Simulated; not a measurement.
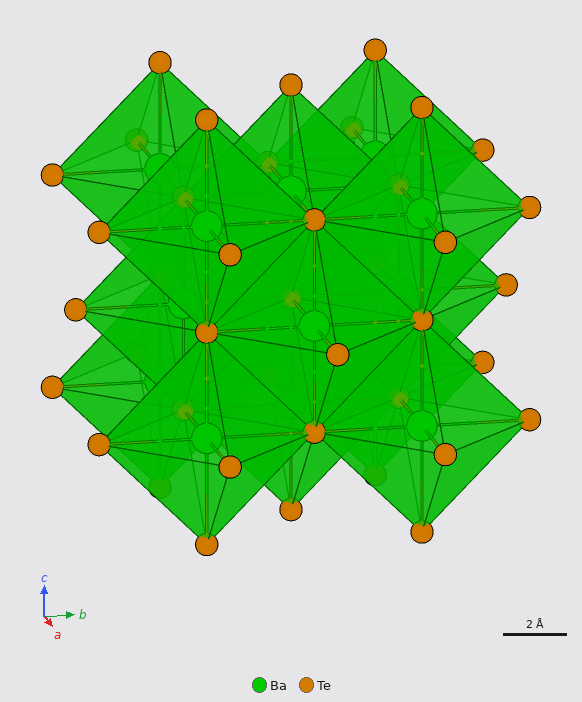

The structure as given in the input (polyhedral view of the cell 4 times as large as that of the calculation, set on its symmetry axes, seen slightly off an axis; polyhedra are completed across the faces of the cell).

BaTe: GW calculation

The run: GW calculation of BaTe (Fm-3m, 2 atoms in the cell). Method and program: DFT, LDA, plane waves, PAW, no spin polarisation.

The structure was built on a prototype by a generator. The geometry comes from this level: r2SCAN. It belongs to a series of runs on one base structure; here: G0W0 settings.

Input file:
```yaml
crystal:
  lattice:
    - [0.0, 3.5323868436, 3.5323868436]
    - [3.5323868436, 0.0, 3.5323868436]
    - [3.5323868436, 3.5323868436, 0.0]
  atoms:
    - { symbol: Ba, position: [0.0, 0.0, 0.0] }
    - { symbol: Te, position: [0.5, 0.5, 0.5] }
kpoints:
  mp_grid: { grid: [2, 2, 2] }
hamiltonian:
  xc: lda
scf:
  occupations: { method: fixed }
gw:
  n_empty_bands: 60
  ecut_chi: 80
  qp_bands: [v1, c1]
  qp_kpoints: band_edges
  screening: { model: contour_deformation }
```

Launched with:
```bash
dft run input.yaml --threads 4 --pin off --max-ram 3686MiB --backend cpu --events-out ev --progress --plain --runs-dir out
```

Log:
```
Engine: dft, x86_64-unknown-linux-gnu
Pseudopotentials: kind: paw
Pseudopotential: Ba, paw, valence charge 10, recommended cutoff 420 eV (normal), Ba.paw
Pseudopotential: Te, paw, valence charge 16, recommended cutoff 420 eV (normal), Te.paw
Functional definition: SPW92
  exchange = slater_x
  correlation = pw_c
Crystal: 2 atoms, lattice volume = 88.153 Å³
Basis set: ecut = 420 eV, 1759 PW (Γ)
Bands: 17, of which v1, the nominal top of the filled ones, is band 13 counted from 1 (12 counted from 0)
Symmetry: 48 space group operations
Space group: Fm-3m (ITA 225), of the structure as read, at distance tolerance 4.5e-5 Å
k-points: 3 of 8
Non-local potential: Ba, projectors of the file, l = 0: 3, l = 1: 2, l = 2: 2, l = 3: 2
Non-local potential: Te, projectors of the file, l = 0: 2, l = 1: 2, l = 2: 2, l = 3: 2
PAW form: soft (Blöchl's): semilocal exchange-correlation on the pseudo side does not see the compensation charge
PAW frozen core: Ba, regenerated for the run's functional, and the local potential with it (the file was generated under x = pbe(κ = 0.804, μ = 0.2195149727645171), c = pbe(β = 0.06672455060314922))
PAW frozen core: Te, regenerated for the run's functional, and the local potential with it (the file was generated under x = pbe(κ = 0.804, μ = 0.2195149727645171), c = pbe(β = 0.06672455060314922))
PAW one-centre angular grid: Ba, 194 points (default); XC on 64 Gauss nodes
PAW one-centre angular grid: Te, 590 points (default); XC on 64 Gauss nodes
Initial density: superposition of atomic densities (neutral atoms: chi_scale 0, normalization atom), corrected by the library's trained network
Initial wavefunctions: pseudopotential atomic-orbital guess
Functional: x = slater, c = lda
SCF iter   1: F=—  HF=-12609.930014 eV  |F-HF|=—  |Δ(HF+E_count)|=         —  Δρ=5.04e-3  dr2=3.51e-2  ethr=1.77e-3  ⟨swp⟩=5.7  Hψ=254  notcnv=0  defer=1
preconditioner: auto → none  [insulator: Δε(μ)=1.501 eV  Ē_g=11.054 eV  n_scr=14 (ndim 8)  ℏωp=14.8 eV  f_vac=0.013  ε∞_Penn≈2.8]
SCF iter   2: F=—  HF=-12609.918003 eV  |F-HF|=—  |Δ(HF+E_count)|=   1.20e-2  Δρ=1.60e-3  dr2=1.46e-3  ethr=1.35e-4  ⟨swp⟩=2.7  Hψ=99  notcnv=0  defer=4
SCF iter   3: F=—  HF=-12609.917165 eV  |F-HF|=—  |Δ(HF+E_count)|=   8.38e-4  Δρ=6.07e-4  dr2=1.88e-4  ethr=5.61e-6  ⟨swp⟩=3.0  Hψ=105  notcnv=0  defer=4
SCF iter   4: F=—  HF=-12609.917133 eV  |F-HF|=—  |Δ(HF+E_count)|=   3.12e-5  Δρ=2.13e-4  dr2=2.06e-5  ethr=7.24e-7  ⟨swp⟩=2.0  Hψ=70  notcnv=0  defer=3
SCF iter   5: F=—  HF=-12609.917134 eV  |F-HF|=—  |Δ(HF+E_count)|=   1.44e-7  Δρ=2.86e-5  dr2=3.75e-7  ethr=7.92e-8  ⟨swp⟩=2.7  Hψ=89  notcnv=0  defer=1
SCF iter   6: F=-12609.917134 eV  HF=-12609.917134 eV  |F-HF|=8.93e-10  |Δ(HF+E_count)|=   5.40e-8  Δρ=1.81e-6  dr2=1.91e-9  ethr=3.85e-10  ⟨swp⟩=5.7  Hψ=234  notcnv=0
SCF 1 converged in 6 iterations: F = -12609.917134 eV  dr2 = 1.91e-9
  greatest PAW one-centre occupation: 0.999 electrons in one spin orbital (limit 2), on the Te atom at site 1 (counted from 0), in its partial waves of l = 2
```

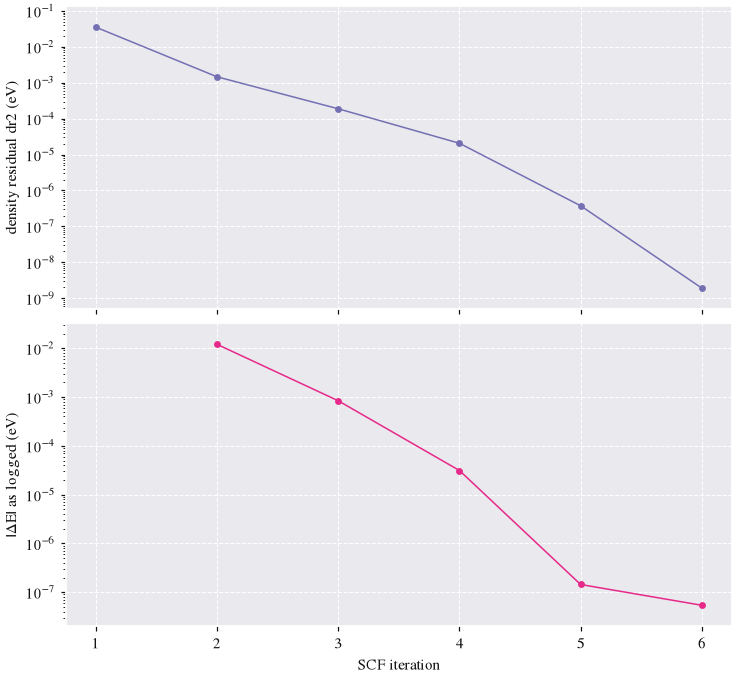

Convergence of the self-consistent field: density residual dr2 and size of the energy change against the SCF iteration. The residual falls at every step.

```
NSCF: frozen V_eff on 3 k-points
G₀W₀ screening: q 1/3
G₀W₀ screening: q 2/3
G₀W₀ screening: q 3/3
G₀W₀ self-energy: k 1/3
G₀W₀ self-energy: k 2/3
G₀W₀ self-energy: k 3/3
NSCF: frozen V_eff on 1 k-points
NSCF: frozen V_eff on 1 k-points
SCF converged after 6 iterations
Free energy (F): -12609.917134 eV
Harris-Foulkes:  -12609.917134 eV  (|F-HF|=8.93e-10)
Internal energy: -12609.917134 eV  (E = F + TS)
E sigma→0 (E₀):  -12609.917134 eV
Fermi energy:    6.011246 eV
--- Per-component energies (eV) ---
  E_band       = -343.443065
  E_kinetic    = 351.303114
  E_local      = -1892.217122  (includes V_loc(G=0)·N_el)
  E_nonlocal   = -244.371092
  E_hartree    = 1052.946561
  E_xc         = -291.238301
  E_vxc        = -241.400436  (∫ρ·V_xc dr)
  E_paw        = -9568.508808  (= ΣΔE_a)
  E_vpaw       = -422.650117  (= ΣTr[D̂ρ^β])
  E_aug_tail   = -0.000196  (compensation charges beyond the density's cutoff)
  E_ewald      = -2018.792466
  E_core_change = 0.961177  (= ΣΔE_core)
  E_smearing   = -0.000000  (= −TS)
  E_closure    = -0.000000  (closes the sum)
  Σ components = -12609.917134   (vs F -12609.917134, Δ=0.00e0)
--- Band table (eV) ---
  k-point 0: bands = ["-28.6485", "-28.6485", "-28.6402", "-28.6402", "-28.6402", "-21.2588", "-6.3384", "-6.3384", "-6.3384", "-3.4808", "6.0112", "6.0112", "6.0112", "8.5149", "8.7417", "8.7417", "8.7417"]
  k-point 1: bands = ["-28.6485", "-28.6485", "-28.6401", "-28.6400", "-28.6400", "-21.2476", "-6.7007", "-6.3495", "-6.3495", "-2.8216", "3.7902", "4.9428", "4.9428", "9.8564", "10.4948", "10.6139", "10.6139"]
  k-point 2: bands = ["-28.6488", "-28.6484", "-28.6402", "-28.6399", "-28.6399", "-21.2433", "-6.5277", "-6.4142", "-6.4142", "-3.2751", "4.8872", "5.6368", "5.6368", "7.3737", "10.2623", "10.2629", "11.3028"]
--- G₀W₀: contour deformation, 6 samples at zero and on the imaginary axis and 1 off it, 8 q-points, 60 empty bands' worth ---
  eigenvalues of the whole cell's RPA ε∞ on this k-mesh (on a slab, of 1 + 4πα/V) = 13.5853, 13.5853, 13.5853; static W/v taken at q = 0 is 0.073609
  bands read: the sum over 73 bands ends inside a degenerate multiplet in 1 slot, whose members it reads at an even weight; the widest, k=0: bands 72 to 74 (counted from 1) at 2/3 each
  gw.qp_kpoints: band_edges: 3 of 3 stored k-points solved, in 1 pass; an edge of the gap read off the rows below is read off those points alone
    ik  band        ε_KS         Σx   Σc(E_QP)       V_xc       Z   E_QP_lin       E_QP  E_QP is
     0    13      6.0112   -15.9708     2.3198   -13.5522  0.7475     5.9122     5.9125  root
     0    14      8.5149    -5.2981    -4.0413   -10.0257  0.7712     9.2148     9.2010  root
     1    13      4.9428   -14.8284     2.3402   -12.3069  0.7396     4.7606     4.7614  root
     1    14      9.8564    -4.3107    -3.9996    -8.8333  0.7639    10.3878    10.3794  root
     2    13      5.6368   -15.7285     2.3464   -13.2199  0.7463     5.4740     5.4747  root
     2    14      7.3737    -4.2733    -3.7819    -8.5678  0.7688     7.8932     7.8863  root
```

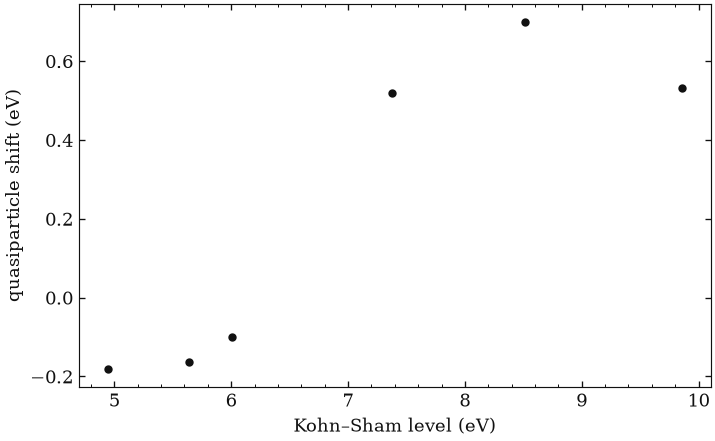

Quasiparticle corrections (linearised) against the Kohn–Sham levels, for the bands and k-points computed. On this mesh the gap goes from 1.36 to 1.97 eV.

Key numbers:

| quantity | value |
| --- | --- |
| outcome | converged |
| space group (tolerance 0.01 Å) | Fm-3m (225) |
| electrons treated | 26 |
| free energy | −12609.9171 eV |
| Fermi energy | 6.011 eV |
| gap on the k-point mesh | 1.36 eV |
| quasiparticle gap on the mesh | 1.97 eV |
| hardware | 4 threads of an x86-64 CPU, shared host |
| wall time | 1.2 s (CPU time 2.9 s) |
| peak memory | 0.46 GiB |

Notes:

Settings chosen away from the usual ones: G0W0 settings. The GW levels are not extrapolated in basis or mesh. The k-point mesh is coarse for a cell of this size, so the results may not be converged.
